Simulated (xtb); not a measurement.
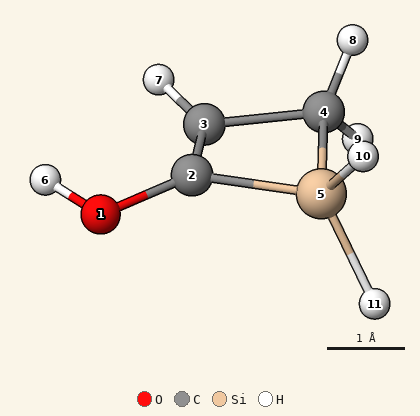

Fig. 1: The input geometry (ball-and-stick view, seen at an oblique angle; atoms are numbered from 1 in the order of the input).

## Geometry relaxation of C$_{3}$H$_{6}$OSi (part 1 of 3)

The run: geometry relaxation of C$_{3}$H$_{6}$OSi. Method and program: GFN2-xTB (xtb 6.7.1 later snapshot).

## Output
```
* xtb version 6.7.1
   ID    Z sym.   atoms
    1    8 o      1
    2    6 c      2-4
    3   14 si     5
    4    1 h      6-11

           -------------------------------------------------
          |                Calculation Setup                |
           -------------------------------------------------

          program call               : xtb coord -I detailed.inp --gfn2 -o sloppy
          coordinate file            : coord
          omp threads                :                     1

molecular fragmentation (1/2 indicates fragments):
11111111112
# atoms in fragment 1/2:    10     1
 fragment masses (1/2) :       85.16        1.01
CMA distance (Bohr)    :   4.732
constraining FC (au)   :  0.0500

           -------------------------------------------------
          |                 G F N 2 - x T B                 |
           -------------------------------------------------

      * Hamiltonian:
        H0-scaling (s, p, d)           1.850000    2.230000    2.230000
        zeta-weighting                 0.500000
      * Dispersion:
        s8                             2.700000
        a1                             0.520000
        a2                             5.000000
        s9                             5.000000
      * Repulsion:
        kExp                           1.500000    1.000000
        rExp                           1.000000
      * Coulomb:
        alpha                          2.000000
        third order                    shell-resolved
        anisotropic                    true
        a3                             3.000000
        a5                             4.000000
        cn-shift                       1.200000
        cn-exp                         4.000000
        max-rad                        5.000000

          ...................................................
          :                      SETUP                      :
          :.................................................:
          :  # basis functions                  32          :
          :  # atomic orbitals                  31          :
          :  # shells                           17          :
          :  # electrons                        28          :
          :  max. iterations                   250          :
          :  Hamiltonian                  GFN2-xTB          :
          :  restarted?                      false          :
          :  GBSA solvation                  false          :
          :  PC potential                    false          :
          :  electronic temp.          300.0000000     K    :
          :  accuracy                    1.0000000          :
          :  -> integral cutoff          0.2500000E+02      :
          :  -> integral neglect         0.1000000E-07      :
          :  -> SCF convergence          0.1000000E-05 Eh   :
          :  -> wf. convergence          0.1000000E-03 e    :
          :  Broyden damping             0.4000000          :
          :  net charge                          0          :
          :  unpaired electrons                  0          :
          ...................................................

 iter      E             dE          RMSdq      gap      omega  full diag
   1    -15.2897822 -0.152898E+02  0.622E+00    4.39       0.0  T
   2    -15.3546388 -0.648566E-01  0.350E+00    3.76       1.0  T
   3    -15.3537210  0.917797E-03  0.282E+00    4.14       1.0  T
   4    -15.3747057 -0.209847E-01  0.126E+00    4.05       1.0  T
   5    -15.3749356 -0.229821E-03  0.617E-01    4.01       1.0  T
   6    -15.3761880 -0.125241E-02  0.354E-01    4.02       1.0  T
   7    -15.3764361 -0.248094E-03  0.997E-02    3.99       1.0  T
   8    -15.3764419 -0.580209E-05  0.398E-02    3.99       1.0  T
   9    -15.3764440 -0.210839E-05  0.177E-02    3.99       1.7  T
  10    -15.3764444 -0.409978E-06  0.600E-03    3.99       5.0  T
  11    -15.3764444 -0.663931E-07  0.223E-03    3.99      13.5  T
  12    -15.3764445 -0.240109E-08  0.517E-04    3.99      58.4  T
  13    -15.3764445 -0.316881E-09  0.204E-04    3.99     148.1  T

   *** convergence criteria satisfied after 13 iterations ***

         #    Occupation            Energy/Eh            Energy/eV
      -------------------------------------------------------------
         1        2.0000           -0.7439340             -20.2435
       ...           ...                  ...                  ...
         8        2.0000           -0.5041307             -13.7181
         9        2.0000           -0.4655748             -12.6689
        10        2.0000           -0.4332093             -11.7882
        11        2.0000           -0.4228816             -11.5072
        12        2.0000           -0.4057551             -11.0412
        13        2.0000           -0.3990132             -10.8577
        14        2.0000           -0.3739617             -10.1760 (HOMO)
        15                         -0.2273322              -6.1860 (LUMO)
        16                         -0.1944807              -5.2921
        17                         -0.1662972              -4.5252
        18                         -0.1234835              -3.3602
        19                         -0.0578865              -1.5752
       ...                                ...                  ...
        31                          0.8334974              22.6806
      -------------------------------------------------------------
                  HL-Gap            0.1466295 Eh            3.9900 eV
             Fermi-level           -0.3006469 Eh           -8.1810 eV

 SCC (total)                   0 d,  0 h,  0 min,  0.006 sec
 SCC setup                      ...        0 min,  0.000 sec (  1.336%)
 Dispersion                     ...        0 min,  0.000 sec (  0.848%)
 classical contributions        ...        0 min,  0.000 sec (  0.159%)
 integral evaluation            ...        0 min,  0.001 sec ( 12.085%)
 iterations                     ...        0 min,  0.003 sec ( 60.205%)
 molecular gradient             ...        0 min,  0.001 sec ( 24.038%)
 printout                       ...        0 min,  0.000 sec (  1.100%)

         :::::::::::::::::::::::::::::::::::::::::::::::::::::
         ::                     SUMMARY                     ::
         :::::::::::::::::::::::::::::::::::::::::::::::::::::
         :: total energy             -15.170321453782 Eh    ::
         :: gradient norm              0.204274869930 Eh/a0 ::
         :: HOMO-LUMO gap              3.989991248652 eV    ::
         ::.................................................::
         :: SCC energy               -15.376437542457 Eh    ::
         :: -> isotropic ES            0.036397236579 Eh    ::
         :: -> anisotropic ES          0.002930101784 Eh    ::
         :: -> anisotropic XC          0.004536650095 Eh    ::
         :: -> dispersion             -0.006492397434 Eh    ::
         :: repulsion energy           0.206116088675 Eh    ::
         :: add. restraining           0.000000000000 Eh    ::
         :: total charge               0.000000000000 e     ::
         :::::::::::::::::::::::::::::::::::::::::::::::::::::

      -----------------------------------------------------------
     |                   =====================                   |
     |                        A N C O P T                        |
     |                   =====================                   |
     |               Approximate Normal Coordinate               |
     |                Rational Function Optimizer                |
      -----------------------------------------------------------

          ...................................................
          :                      SETUP                      :
          :.................................................:
          :   optimization level            sloppy          :
          :   max. optcycles                   200          :
          :   ANC micro-cycles                  20          :
          :   degrees of freedom                27          :
          :.................................................:
          :   RF solver                   davidson          :
          :   write xtbopt.log                true          :
          :   linear?                        false          :
          :   energy convergence         0.1000000E-03 Eh   :
          :   grad. convergence          0.6000000E-02 Eh/α :
          :   maximum RF displ.          1.0000000          :
          :   Hlow (freq-cutoff)         0.1000000E-01      :
          :   Hmax (freq-cutoff)         5.0000000          :
          :   S6 in model hess.         20.0000000          :
          ...................................................

generating ANC from exact Hessian ...
Using Lindh-Hessian (1995)
 Shifting diagonal of input Hessian by    3.6727411693449159E-003
 Lowest  eigenvalues of input Hessian
    0.000000    0.000000    0.000000    0.000000    0.000000    0.000000
    0.010000    0.010868    0.015071    0.020380    0.022849    0.028358
    0.045328    0.048228    0.062970    0.066722    0.094196    0.113670
 Highest eigenvalues
    0.939283    1.043444    1.270337    1.383533    1.764693    2.030081

........................................................................
.............................. CYCLE    1 ..............................
........................................................................

 iter      E             dE          RMSdq      gap      omega  full diag
   1    -15.3764445 -0.153764E+02  0.886E-05    3.99       0.0  T
   2    -15.3764445 -0.135127E-10  0.336E-05    3.99     896.8  T
   3    -15.3764445 -0.367528E-11  0.408E-05    3.99     738.8  T
     SCC iter.                  ...        0 min,  0.001 sec
     gradient                   ...        0 min,  0.001 sec
 * total energy  :   -15.1703215 Eh     change       -0.2145200E-09 Eh
   gradient norm :     0.2042755 Eh/α   predicted     0.0000000E+00 (-100.00%)
   displ. norm   :     0.3059897 α      lambda       -0.4704626E-01
   maximum displ.:     0.1275343 α      in ANC's #16, #22, #12, ...

........................................................................
.............................. CYCLE    2 ..............................
........................................................................

 iter      E             dE          RMSdq      gap      omega  full diag
   1    -15.3834861 -0.153835E+02  0.814E-01    4.11       0.0  T
   2    -15.3837894 -0.303322E-03  0.601E-01    4.10       1.0  T
   3    -15.3836617  0.127710E-03  0.260E-01    4.09       1.0  T
   4    -15.3837002 -0.384778E-04  0.163E-01    4.09       1.0  T
   5    -15.3838441 -0.143895E-03  0.685E-02    4.09       1.0  T
   6    -15.3838556 -0.114977E-04  0.139E-02    4.09       2.2  T
   7    -15.3838561 -0.485998E-06  0.899E-03    4.09       3.4  T
   8    -15.3838562 -0.101212E-06  0.288E-03    4.09      10.5  T
   9    -15.3838562 -0.600794E-08  0.143E-03    4.09      21.1  T
  10    -15.3838562 -0.148285E-08  0.565E-04    4.09      53.3  T
  11    -15.3838562 -0.327958E-09  0.101E-04    4.09     297.1  T
     SCC iter.                  ...        0 min,  0.002 sec
     gradient                   ...        0 min,  0.001 sec
 * total energy  :   -15.2029145 Eh     change       -0.3259304E-01 Eh
   gradient norm :     0.0827953 Eh/α   predicted    -0.2572559E-01 ( -21.07%)
   displ. norm   :     0.2259123 α      lambda       -0.1329753E-01
   maximum displ.:     0.1004297 α      in ANC's #16, #6, #17, ...

........................................................................
.............................. CYCLE    3 ..............................
........................................................................

 iter      E             dE          RMSdq      gap      omega  full diag
   1    -15.3932615 -0.153933E+02  0.558E-01    4.19       0.0  T
   2    -15.3933628 -0.101302E-03  0.424E-01    4.18       1.0  T
   3    -15.3932071  0.155762E-03  0.190E-01    4.17       1.0  T
   4    -15.3933332 -0.126147E-03  0.118E-01    4.17       1.0  T
   5    -15.3934052 -0.719299E-04  0.428E-02    4.16       1.0  T
   6    -15.3934082 -0.308758E-05  0.154E-02    4.17       2.0  T
   7    -15.3934087 -0.450528E-06  0.657E-03    4.17       4.6  T
   8    -15.3934087 -0.370835E-07  0.270E-03    4.17      11.1  T
   9    -15.3934087 -0.741280E-08  0.805E-04    4.17      37.5  T
  10    -15.3934087 -0.483048E-09  0.334E-04    4.17      90.2  T
     SCC iter.                  ...        0 min,  0.002 sec
     gradient                   ...        0 min,  0.001 sec
 * total energy  :   -15.2083582 Eh     change       -0.5443722E-02 Eh
   gradient norm :     0.0339987 Eh/α   predicted    -0.6988089E-02 (  28.37%)
   displ. norm   :     0.1544132 α      lambda       -0.2678136E-02
   maximum displ.:     0.0659072 α      in ANC's #6, #5, #14, ...

........................................................................
.............................. CYCLE    4 ..............................
........................................................................

 iter      E             dE          RMSdq      gap      omega  full diag
   1    -15.3882471 -0.153882E+02  0.322E-01    4.22       0.0  T
   2    -15.3882694 -0.222937E-04  0.239E-01    4.23       1.0  T
   3    -15.3882305  0.388191E-04  0.983E-02    4.23       1.0  T
   4    -15.3882708 -0.402062E-04  0.502E-02    4.23       1.0  T
   5    -15.3882778 -0.700757E-05  0.278E-02    4.23       1.1  T
   6    -15.3882802 -0.247541E-05  0.653E-03    4.23       4.6  T
   7    -15.3882804 -0.121671E-06  0.358E-03    4.23       8.4  T
   8    -15.3882804 -0.126975E-07  0.118E-03    4.23      25.6  T
   9    -15.3882804 -0.711086E-09  0.588E-04    4.23      51.3  T
  10    -15.3882804 -0.111964E-09  0.185E-04    4.23     163.0  T
     SCC iter.                  ...        0 min,  0.002 sec
     gradient                   ...        0 min,  0.001 sec
 * total energy  :   -15.2094905 Eh     change       -0.1132284E-02 Eh
   gradient norm :     0.0114131 Eh/α   predicted    -0.1370996E-02 (  21.08%)
   displ. norm   :     0.0658470 α      lambda       -0.3374253E-03
   maximum displ.:     0.0371633 α      in ANC's #6, #5, #3, ...

........................................................................
.............................. CYCLE    5 ..............................
........................................................................

 iter      E             dE          RMSdq      gap      omega  full diag
   1    -15.3897360 -0.153897E+02  0.135E-01    4.24       0.0  T
   2    -15.3897367 -0.628179E-06  0.898E-02    4.24       1.0  T
   3    -15.3897184  0.182390E-04  0.533E-02    4.24       1.0  T
   4    -15.3897384 -0.199618E-04  0.117E-02    4.24       2.6  T
   5    -15.3897384 -0.347798E-07  0.537E-03    4.24       5.6  T
   6    -15.3897385 -0.285648E-07  0.174E-03    4.24      17.3  T
   7    -15.3897385 -0.255108E-08  0.948E-04    4.24      31.8  T
   8    -15.3897385 -0.661906E-10  0.497E-04    4.24      60.7  T
     SCC iter.                  ...        0 min,  0.002 sec
     gradient                   ...        0 min,  0.001 sec
 * total energy  :   -15.2097027 Eh     change       -0.2122393E-03 Eh
   gradient norm :     0.0058574 Eh/α   predicted    -0.1694452E-03 ( -20.16%)
   displ. norm   :     0.0432448 α      lambda       -0.1257799E-03
   maximum displ.:     0.0261141 α      in ANC's #8, #1, #16, ...

........................................................................
.............................. CYCLE    6 ..............................
........................................................................

 iter      E             dE          RMSdq      gap      omega  full diag
   1    -15.3909837 -0.153910E+02  0.728E-02    4.26       0.0  T
   2    -15.3909841 -0.413600E-06  0.507E-02    4.26       1.0  T
   3    -15.3909804  0.367972E-05  0.364E-02    4.26       1.0  T
   4    -15.3909868 -0.636566E-05  0.857E-03    4.26       3.5  T
   5    -15.3909868 -0.671656E-07  0.349E-03    4.26       8.6  T
   6    -15.3909869 -0.185234E-07  0.218E-03    4.26      13.8  T
   7    -15.3909869 -0.982646E-08  0.453E-04    4.26      66.5  T
   8    -15.3909869 -0.220403E-09  0.159E-04    4.26     190.0  T
     SCC iter.                  ...        0 min,  0.002 sec
     gradient                   ...        0 min,  0.001 sec
 * total energy  :   -15.2097687 Eh     change       -0.6596267E-04 Eh
   gradient norm :     0.0024258 Eh/α   predicted    -0.6300720E-04 (  -4.48%)
   displ. norm   :     0.0249001 α      lambda       -0.2260364E-04
   maximum displ.:     0.0175494 α      in ANC's #1, #9, #8, ...

   *** GEOMETRY OPTIMIZATION CONVERGED AFTER 6 ITERATIONS ***

------------------------------------------------------------------------
 total energy gain   :        -0.0394472 Eh      -24.7535 kcal/mol
 total RMSD          :         0.1517948 a0        0.0803 Å
 total power (kW/mol):       -17.2614561 (step)-3806.6013 (real)
------------------------------------------------------------------------

 ANCopt (total)                0 d,  0 h,  0 min,  0.027 sec
 optimizer setup                ...        0 min,  0.000 sec (  0.409%)
 model hessian                  ...        0 min,  0.001 sec (  2.079%)
 ANC generation                 ...        0 min,  0.000 sec (  0.692%)
 coordinate transformation      ...        0 min,  0.000 sec (  0.131%)
 single point calculation       ...        0 min,  0.024 sec ( 87.756%)
 optimization log               ...        0 min,  0.000 sec (  1.678%)
 hessian update                 ...        0 min,  0.000 sec (  0.229%)
 rational function              ...        0 min,  0.000 sec (  1.531%)
```

Timing: the xtb run behind this (11 atoms in its input) took 0.06 s (wall time) on one thread of Arm Neoverse V1. Command: `xtb coord -I detailed.inp --gfn2 -o sloppy | tee xtb.out`. The host was shared with other jobs, which can slow a run.
